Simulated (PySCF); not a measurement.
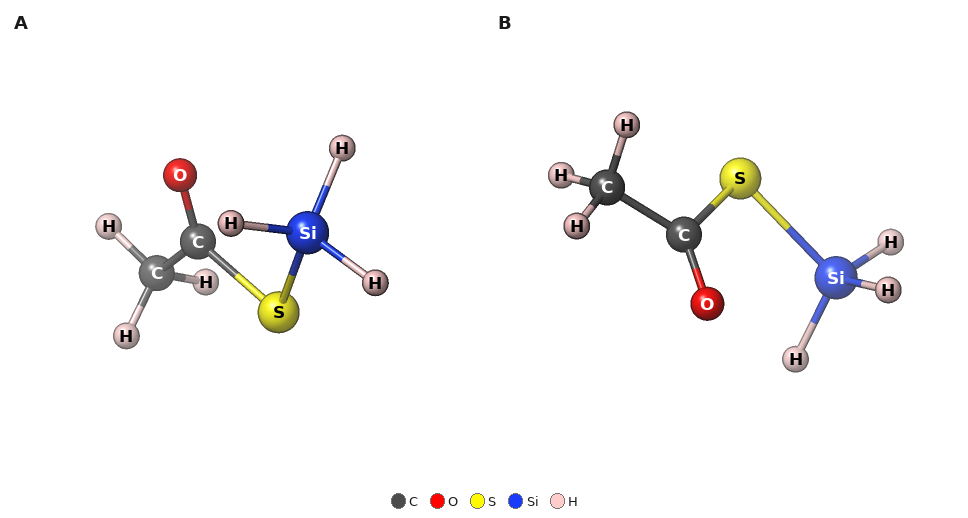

Depth is shown by fading: the farther an atom, the more it takes the colour of the background. The computed structure is the end point of a PBE0-D3(BJ)/def2-SVP optimisation. No frequency run is at hand to confirm it as a minimum.

Are A and B the same structure? If not, how do they differ?

Answer. Yes. They are the same structure, C2H6OSSi (CC(=O)S[SiH3]), seen from two directions. With point group Cs it is achiral, so its mirror image would be the same too.

Timing: the PBE0-D3(BJ)/def2-SVP geometry optimisation behind this (11 atoms in its input) took 25 s on one thread of Arm Neoverse V2, with a peak memory of 0.45 GiB. The host was shared, so the time is rough.
